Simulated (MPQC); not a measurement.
# HF/3-21G run of CH2FI (fluoroiodomethane)

What is the energy difference between two shapes of CH2FI (fluoroiodomethane) at HF/3-21G? 

Program for the calculation: MPQC 2.3.1.

4 further runs of the same task are left out: 1 that didn't finish, 3 set aside as unsound or not needed.

### Step 1. The molecule

The species is CH2FI (5 atoms), meant as a singlet with charge 0. SMILES: `FCI`. Geometry: relaxed at PBE0-D4/def2-TZVP.

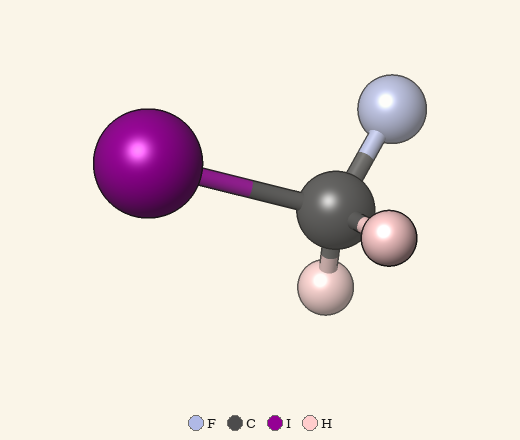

Viewed from a chosen angle; fluorine light blue, carbon dark grey, iodine purple, hydrogen pink.

### Step 2. A single-point energy at HF/3-21G

The input, mol.in:

```
% emacs should use -*- KeyVal -*- mode
molecule<Molecule>: (
    symmetry = auto
    unit = angstrom
    { atoms geometry } = {
        F  [ 1.196300     0.710900    -0.175500 ]
        C  [ 0.160600    -0.114100     0.103400 ]
        I  [ -1.632300     0.547900    -0.864200 ]
        H  [ 0.368100    -1.112000    -0.277200 ]
        H  [ -0.042700    -0.106200     1.172200 ]
    }
)
basis<GaussianBasisSet>: (
    name = "3-21G"
    molecule = $:molecule
    basisdir = "."
    puream = yes
)
mpqc: (
    checkpoint = no
    savestate = no
    restart = no
    do_energy = yes
    do_gradient = no
    optimize = no
    mole<CLHF>: (
        molecule = $:molecule
        basis = $:basis
        total_charge = 0
        memory = 1000000000
        print_evals = yes
        maxiter = 80
    )
)
```

The basis set 3-21G is read from a file made from the Basis Set Exchange's data (not shown).

Launch:

```console
$ mpqc mol.in > mol.out
```

The log of the run:

```text
MPQC: Massively Parallel Quantum Chemistry
                                   Version 2.3.1

  Using IntegralV3 by default for molecular integrals evaluation

  Molecule: setting point group to c1

  CLSCF::init: total charge = 0

  docc = [ 35 ]
  nbasis = 53

  Molecular formula CH2FI

  MPQC options:
    matrixkit     = <ReplSCMatrixKit>
    restart       = no
    checkpoint    = no
    savestate     = no
    do_energy     = yes
    do_gradient   = no
    optimize      = no
    write_pdb     = no
    print_mole    = yes
    print_timings = yes

  SCF::compute: energy accuracy = 1.0000000e-06

  nuclear repulsion energy =  218.1697228566

  integral intermediate storage = 264458 bytes
  integral cache = 999712646 bytes
  Starting from core Hamiltonian guess

  Using symmetric orthogonalization.
  n(basis):            53
  Maximum orthogonalization residual = 3.68573
  Minimum orthogonalization residual = 0.0406539
  Beginning iterations.  Basis is 3-21G.
  iter     1 energy = -7021.1770386469 delta = 3.69782e-01
  iter     2 energy = -7024.8048898796 delta = 7.27377e-02
  iter     3 energy = -7024.9583440773 delta = 2.87466e-02
  iter     4 energy = -7024.9975260466 delta = 6.65226e-03
  iter     5 energy = -7024.9982724187 delta = 1.62276e-03
  iter     6 energy = -7024.9983621474 delta = 5.52847e-04
  iter     7 energy = -7024.9983720543 delta = 1.77160e-04
  iter     8 energy = -7024.9983732091 delta = 6.00988e-05
  iter     9 energy = -7024.9983736701 delta = 2.97427e-05
  iter    10 energy = -7024.9983736674 delta = 6.03228e-06
  iter    11 energy = -7024.9983736755 delta = 1.31422e-06

  A
        1 -1170.00494    2.00000
        2 -180.04773    2.00000
        3 -168.29016    2.00000
        4 -168.28915    2.00000
        5 -168.28914    2.00000
        6  -37.81916    2.00000
        7  -32.71098    2.00000
        8  -32.70694    2.00000
        9  -32.70685    2.00000
       10  -26.16883    2.00000
       11  -24.16183    2.00000
       12  -24.16023    2.00000
       13  -24.16017    2.00000
       14  -24.15624    2.00000
       15  -24.15624    2.00000
       16  -11.31884    2.00000
       17   -7.24990    2.00000
       18   -5.38376    2.00000
       19   -5.37168    2.00000
       20   -5.37144    2.00000
       21   -2.42710    2.00000
       22   -2.42203    2.00000
       23   -2.42179    2.00000
       24   -2.40879    2.00000
       25   -2.40878    2.00000
       26   -1.61320    2.00000
       27   -0.99943    2.00000
       28   -0.82751    2.00000
       29   -0.73498    2.00000
       30   -0.70253    2.00000
       31   -0.65985    2.00000
       32   -0.55953    2.00000
       33   -0.45250    2.00000
       34   -0.37520    2.00000
       35   -0.36956    2.00000
       36    0.10459    0.00000
       37    0.26856    0.00000
       38    0.30636    0.00000
       39    0.34074    0.00000
       40    0.53828    0.00000
       41    0.58404    0.00000
       42    0.58605    0.00000
       43    0.58785    0.00000
       44    0.92681    0.00000
       45    0.94629    0.00000
       46    0.99943    0.00000
       47    1.24508    0.00000
       48    1.26344    0.00000
       49    1.73806    0.00000
       50    2.31155    0.00000
       51    2.33446    0.00000
       52    2.45848    0.00000
       53    3.94099    0.00000

  HOMO is    35   A =  -0.369556
  LUMO is    36   A =   0.104585

  total scf energy = -7024.9983736755
Value of the MolecularEnergy: -7024.9983736755

  Function Parameters:
    value_accuracy    = 5.401890e-07 (1.000000e-06) (computed)
    gradient_accuracy = 0.000000e+00 (1.000000e-06)
    hessian_accuracy  = 0.000000e+00 (1.000000e-04)

  Molecule:
    Molecular formula: CH2FI
    molecule<Molecule>: (
      symmetry = c1
      unit = "angstrom"
      {  n atoms                        geometry                     }={
         1     F [    2.3354003451     0.2078938992     0.5177421721]
         2     C [    1.2997003451    -0.6171061008     0.7966421721]
         3     I [   -0.4931996549     0.0448938992    -0.1709578279]
         4     H [    1.5072003451    -1.6150061008     0.4160421721]
         5     H [    1.0964003451    -0.6092061008     1.8654421721]
      }
    )
    Atomic Masses:
       18.99840   12.00000  126.90450    1.00783    1.00783

  Electronic basis:
    GaussianBasisSet:
      nbasis = 53
      nshell = 27
      nprim  = 57
      name = "3-21G"
  SCF Parameters:
    maxiter = 80
    density_reset_frequency = 10
    level_shift = 0.000000

  CLSCF Parameters:
    charge = 0
    ndocc = 35
    docc = [ 35 ]

                          CPU Wall
mpqc:                    2.54 2.55
  calc:                  2.54 2.54
    vector:              2.54 2.54
      density:           0.00 0.00
      evals:             0.01 0.01
      extrap:            0.01 0.01
      fock:              2.40 2.40
        accum:           0.00 0.00
        ao_gmat:         2.40 2.40
        init pmax:       0.00 0.00
        local data:      0.00 0.00
        setup:           0.00 0.00
        sum:             0.00 0.00
        symm:            0.00 0.00
  input:                 0.01 0.01
```

Run time: 2.6 s. Hardware: 1 thread of Arm Neoverse N1, shared host.

### Step 3. The distorted shape at the same level

The input, job.in:

```
molecule<Molecule>: (
    symmetry = auto
    unit = angstrom
    { atoms geometry } = {
        F  [ 1.264692     0.700552    -0.182802 ]
        C  [ 0.124591    -0.069944     0.146150 ]
        I  [ -1.574490     0.513319    -0.802347 ]
        H  [ 0.432155    -1.218741    -0.349314 ]
        H  [ -0.050367    -0.126775     1.103547 ]
    }
)
basis<GaussianBasisSet>: (
    name = "3-21G"
    molecule = $:molecule
    basisdir = "."
    puream = yes
)
mpqc: (
    checkpoint = no
    savestate = no
    restart = no
    do_energy = yes
    do_gradient = no
    optimize = no
    mole<CLHF>: (
        molecule = $:molecule
        basis = $:basis
        total_charge = 0
        memory = 1000000000
        print_evals = yes
        maxiter = 80
    )
)
```

The basis set 3-21G is read from a file made from the Basis Set Exchange's data (not shown).

Launch:

```console
$ mpqc job.in > job.out
```

The log of the run:

```text
MPQC: Massively Parallel Quantum Chemistry
                                   Version 2.3.1

  Using IntegralV3 by default for molecular integrals evaluation

  Molecule: setting point group to c1

  CLSCF::init: total charge = 0

  docc = [ 35 ]
  nbasis = 53

  Molecular formula CH2FI

  MPQC options:
    matrixkit     = <ReplSCMatrixKit>
    restart       = no
    checkpoint    = no
    savestate     = no
    do_energy     = yes
    do_gradient   = no
    optimize      = no
    write_pdb     = no
    print_mole    = yes
    print_timings = yes

  SCF::compute: energy accuracy = 1.0000000e-06

  nuclear repulsion energy =  221.8949675265

  integral intermediate storage = 264458 bytes
  integral cache = 999712646 bytes
  Starting from core Hamiltonian guess

  Using symmetric orthogonalization.
  n(basis):            53
  Maximum orthogonalization residual = 3.69225
  Minimum orthogonalization residual = 0.0374345
  Beginning iterations.  Basis is 3-21G.
  iter     1 energy = -7021.0821126265 delta = 3.69677e-01
  iter     2 energy = -7024.7415805114 delta = 7.45822e-02
  iter     3 energy = -7024.9125528912 delta = 3.04273e-02
  iter     4 energy = -7024.9579391310 delta = 7.08824e-03
  iter     5 energy = -7024.9587983047 delta = 1.79165e-03
  iter     6 energy = -7024.9589248571 delta = 6.67690e-04
  iter     7 energy = -7024.9589395313 delta = 2.21146e-04
  iter     8 energy = -7024.9589411984 delta = 7.42456e-05
  iter     9 energy = -7024.9589417078 delta = 3.79937e-05
  iter    10 energy = -7024.9589417043 delta = 4.93649e-06
  iter    11 energy = -7024.9589417126 delta = 1.14765e-06

  A
        1 -1170.01191    2.00000
        2 -180.05498    2.00000
        3 -168.29740    2.00000
        4 -168.29637    2.00000
        5 -168.29635    2.00000
        6  -37.82669    2.00000
        7  -32.71862    2.00000
        8  -32.71446    2.00000
        9  -32.71432    2.00000
       10  -26.15327    2.00000
       11  -24.16947    2.00000
       12  -24.16777    2.00000
       13  -24.16766    2.00000
       14  -24.16365    2.00000
       15  -24.16365    2.00000
       16  -11.31714    2.00000
       17   -7.25837    2.00000
       18   -5.39307    2.00000
       19   -5.37992    2.00000
       20   -5.37955    2.00000
       21   -2.43699    2.00000
       22   -2.43100    2.00000
       23   -2.43064    2.00000
       24   -2.41680    2.00000
       25   -2.41680    2.00000
       26   -1.57595    2.00000
       27   -1.01943    2.00000
       28   -0.82918    2.00000
       29   -0.71384    2.00000
       30   -0.67128    2.00000
       31   -0.63841    2.00000
       32   -0.54489    2.00000
       33   -0.47189    2.00000
       34   -0.38150    2.00000
       35   -0.37021    2.00000
       36    0.11823    0.00000
       37    0.21917    0.00000
       38    0.31417    0.00000
       39    0.32569    0.00000
       40    0.53085    0.00000
       41    0.57785    0.00000
       42    0.58033    0.00000
       43    0.58777    0.00000
       44    0.89490    0.00000
       45    0.95388    0.00000
       46    1.03979    0.00000
       47    1.15994    0.00000
       48    1.35837    0.00000
       49    1.78554    0.00000
       50    2.31416    0.00000
       51    2.34253    0.00000
       52    2.47008    0.00000
       53    3.88638    0.00000

  HOMO is    35   A =  -0.370207
  LUMO is    36   A =   0.118228

  total scf energy = -7024.9589417126
Value of the MolecularEnergy: -7024.9589417126

  Function Parameters:
    value_accuracy    = 3.942750e-07 (1.000000e-06) (computed)
    gradient_accuracy = 0.000000e+00 (1.000000e-06)
    hessian_accuracy  = 0.000000e+00 (1.000000e-04)

  Molecule:
    Molecular formula: CH2FI
    molecule<Molecule>: (
      symmetry = c1
      unit = "angstrom"
      {  n atoms                        geometry                     }={
         1     F [    2.3521384937     0.2237062174     0.4599030141]
         2     C [    1.2120374937    -0.5467897826     0.7888550141]
         3     I [   -0.4870435063     0.0364732174    -0.1596419859]
         4     H [    1.5196014937    -1.6955867826     0.2933910141]
         5     H [    1.0370794937    -0.6036207826     1.7462520141]
      }
    )
    Atomic Masses:
       18.99840   12.00000  126.90450    1.00783    1.00783

  Electronic basis:
    GaussianBasisSet:
      nbasis = 53
      nshell = 27
      nprim  = 57
      name = "3-21G"
  SCF Parameters:
    maxiter = 80
    density_reset_frequency = 10
    level_shift = 0.000000

  CLSCF Parameters:
    charge = 0
    ndocc = 35
    docc = [ 35 ]

                          CPU Wall
mpqc:                    2.58 2.58
  calc:                  2.57 2.57
    vector:              2.57 2.57
      density:           0.00 0.00
      evals:             0.01 0.01
      extrap:            0.01 0.01
      fock:              2.44 2.44
        accum:           0.00 0.00
        ao_gmat:         2.43 2.43
        init pmax:       0.00 0.00
        local data:      0.00 0.00
        setup:           0.00 0.00
        sum:             0.00 0.00
        symm:            0.00 0.00
  input:                 0.01 0.01
```

Run time: 2.7 s. Hardware: 1 thread of Arm Neoverse N1, shared host.

### Step 4. Results

Level: HF/3-21G.

| quantity | value |
| --- | --- |
| first shape: total energy | -7024.99837 Eh |
| first shape: HOMO energy | -10.06 eV |
| first shape: LUMO energy | 2.85 eV |
| first shape: HOMO–LUMO gap | 12.90 eV |
| distorted shape: total energy | -7024.95894 Eh |
| distorted shape: HOMO energy | -10.07 eV |
| distorted shape: LUMO energy | 3.22 eV |
| distorted shape: HOMO–LUMO gap | 13.29 eV |
| energy change with the atoms displaced | 1.073 eV |

With the atoms displaced the energy rises by 1.07 eV (104 kJ/mol). The first shape isn't relaxed at this level, so the change isn't measured from a minimum. Relativity is left out (first shape) although the molecule holds a heavy atom. Relativity is left out (distorted shape) although the molecule holds a heavy atom.
